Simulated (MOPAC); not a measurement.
# N2H4 (hydrazine) at PM6-D3

Aim: the vertical ionisation energy of N2H4 (hydrazine) at PM6-D3, from 2 runs. 

The results are computed with MOPAC 23.2.5.

6 further runs of the same task are left out: 6 set aside as unsound or not needed.

**1. The system as given**

The species is N2H4 (6 atoms), meant as a singlet with charge 0. SMILES: `NN`. The shape was relaxed beforehand at PM6-D3. This is one conformer, not always the lowest.

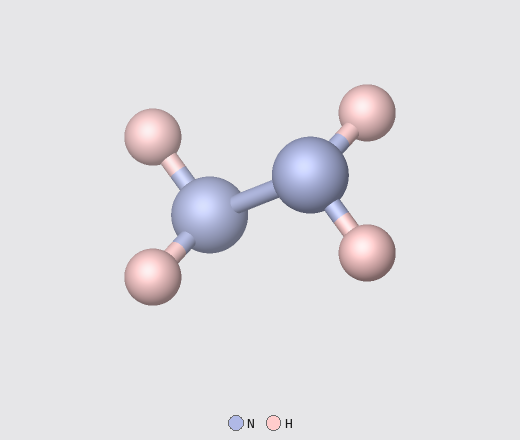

Viewed from a chosen angle; nitrogen light blue, hydrogen pink.

**2. The harmonic vibrations at PM6-D3**

input.mop

```
PM6-D3 FORCE THERMO(298,398,100) AUX(PRECISION=6) T=10M THREADS=1
frequencies of H4N2
NN
N     -0.270424 +1    -0.658024 +1     0.168259 +1
N      0.412583 +1     0.603971 +1    -0.051571 +1
H     -0.697788 +1    -0.930586 +1    -0.726507 +1
H      0.453420 +1    -1.368718 +1     0.337016 +1
H     -0.311604 +1     1.314458 +1    -0.219980 +1
H      0.840119 +1     0.876647 +1     0.843130 +1
```

The run is started by

```
$ mopac input.mop
```

input.out:

```text
MOPAC v23.2.5
PM6-D3 CALCULATION RESULTS
[...]
           Empirical Formula: H4 N2  =     6 atoms
      MOLECULAR POINT GROUP   :   C2h
[...]
 DIPOLE           X         Y         Z       TOTAL
 POINT-CHG.    -0.000    -0.000     0.000     0.000
 HYBRID        -0.000    -0.000    -0.000     0.000
 SUM           -0.000    -0.001    -0.000     0.001
          GRADIENT NORM =   0.06179
[...]
          ZERO POINT ENERGY      30.032 KCAL/MOL
[...]
 FREQUENCY           290.73         N 1 -- H 4         +24.4% (155.4%)      1.4%
[...]
 FREQUENCY          1132.48         N 2 -- H 6         +24.6% ( 51.0%)      1.4%
[...]
 FREQUENCY          2751.39         N 1 -- H 4         +24.8% ( 51.2%)     97.1%
[...]
 FREQUENCY          2777.40         N 1 -- H 3         +24.8% ( 50.7%)     97.0%
[...]
 FREQUENCY          2809.11         N 1 -- H 3         +24.9% ( 49.1%)     98.8%
[...]
 FREQUENCY          2814.96         N 2 -- H 6         +24.9% ( 49.0%)     97.3%
[...]
   TEMP. (K)   PARTITION FUNCTION   H.O.F.    ENTHALPY  HEAT CAPACITY ENTROPY
                                   KCAL/MOL   CAL/MOLE    CAL/K/MOL  CAL/K/MOL
 298.00  VIB.     0.1344D+01                   319.2592     2.6729     1.6590
         ROT.     0.1529D+04                   888.2803     2.9808    17.5517
         INT.     0.2055D+04                  1207.5395     5.6537    19.2107
         TRA.     0.1754D+27                  1480.4672     4.9680    36.3235
         TOT.                       14.961    2688.0067    10.6218    55.5342
 298.00  VIB.     0.1344D+01                   319.2592     2.6729     1.6590
         ROT.     0.1529D+04                   888.2803     2.9808    17.5517
[...]
           FORCE CONSTANT IN CARTESIAN COORDINATES (Millidynes/A)
    ATOM   CHEMICAL       X               Y               Z
   NUMBER   SYMBOL  FORCE CONSTANT  FORCE CONSTANT  FORCE CONSTANT
      1       N        8.279031        5.871698        4.888388
      2       N        8.279031        5.871698        4.888388
      3       H        1.428615        3.931423        0.562523
      4       H        1.428627        1.198449        3.295485
      5       H        1.428627        1.198449        3.295485
      6       H        1.428615        3.931423        0.562523
[...]
 * JOB ENDED NORMALLY *
[...]
```

It took 0.08 s on 1 thread of Arm Neoverse N1, shared host.

**3. The doublet cation: the energy at PM6-D3**

h4n2.mop

```
PM6-D3 CHARGE=1 1SCF UHF DISP THREADS=1 AUX(PRECISION=6)
job H4N2

N -0.270424 1 -0.658024 1 0.168259 1
N 0.412583 1 0.603971 1 -0.051571 1
H -0.697788 1 -0.930586 1 -0.726507 1
H 0.453420 1 -1.368718 1 0.337016 1
H -0.311604 1 1.314458 1 -0.219980 1
H 0.840119 1 0.876647 1 0.843130 1
```

The run is started by

```
$ mopac h4n2.mop
```

h4n2.out:

```text
MOPAC v23.2.5
PM6-D3 CALCULATION RESULTS
[...]
           Empirical Formula: H4 N2  =     6 atoms
      MOLECULAR POINT GROUP   :   C2h
[...]
     SCF FIELD WAS ACHIEVED
[...]
                              SUM =        217.03275 KCAL/MOL = FINAL HEAT OF FORMATION
          TOTAL ENERGY            =       -404.30560 EV
          ELECTRONIC ENERGY       =       -984.72178 EV
          CORE-CORE REPULSION     =        580.41618 EV
          COSMO AREA              =         66.59 SQUARE ANGSTROMS
          COSMO VOLUME            =         47.13 CUBIC ANGSTROMS
          IONIZATION POTENTIAL    =         18.437405 EV
          ALPHA SOMO LUMO (EV)    =        -18.437 -5.770
          BETA  SOMO LUMO (EV)    =        -19.594 -8.615
          NO. OF ALPHA ELECTRONS  =          7
          NO. OF BETA  ELECTRONS  =          6
          MOLECULAR WEIGHT        =         32.0450         POINT GROUP:  C2h
[...]
                             CARTESIAN COORDINATES
   1    N       -0.270424000    -0.658024000     0.168259000
   2    N        0.412583000     0.603971000    -0.051571000
   3    H       -0.697788000    -0.930586000    -0.726507000
   4    H        0.453420000    -1.368718000     0.337016000
   5    H       -0.311604000     1.314458000    -0.219980000
   6    H        0.840119000     0.876647000     0.843130000
           Empirical Formula: H4 N2  =     6 atoms
      MOLECULAR POINT GROUP   :   C2h
[...]
              NET ATOMIC CHARGES AND DIPOLE CONTRIBUTIONS
  ATOM NO.   TYPE          CHARGE      No. of ELECS.   s-Pop       p-Pop
    1          N          -0.049769        5.0498     1.56277     3.48700
    2          N          -0.049813        5.0498     1.56283     3.48698
    3          H           0.274895        0.7251     0.72511
    4          H           0.274891        0.7251     0.72511
    5          H           0.274897        0.7251     0.72510
    6          H           0.274900        0.7251     0.72510
 DIPOLE           X         Y         Z       TOTAL
 POINT-CHG.    -0.000    -0.000     0.000     0.000
 HYBRID         0.000    -0.000     0.000     0.000
 SUM           -0.000    -0.000     0.001     0.001
[...]
                    (S**2)  =    0.760361
[...]
 * JOB ENDED NORMALLY *
[...]
```

Wall time 0.04 s (1 thread of Arm Neoverse N1, shared host).

**4. Summary of results**

Level: PM6-D3.

| quantity | value |
| --- | --- |
| run 2, PM6-D3: heat of formation | 15.0 kcal/mol |
| run 2, PM6-D3: lowest harmonic wavenumber | 291 cm⁻¹ |
| run 2, PM6-D3: highest harmonic wavenumber | 2815 cm⁻¹ |
| run 2, PM6-D3: zero-point energy | 125.7 kJ/mol |
| doublet cation: total energy | -14.85796 Eh |
| doublet cation: HOMO energy (over α and β) | -18.44 eV |
| doublet cation: LUMO energy (over α and β) | -8.62 eV |
| doublet cation: dispersion energy | -1.10 kJ/mol |
| doublet cation: heat of formation | 217.0 kcal/mol |
| doublet cation: ⟨S²⟩ | 0.760 |
| vertical ionisation energy (to the doublet cation) | 8.763 eV |

The vertical ionisation energy comes to 8.76 eV (202 kcal/mol). All 12 modes (run 2, PM6-D3) are real, so the shape is a minimum at this level.
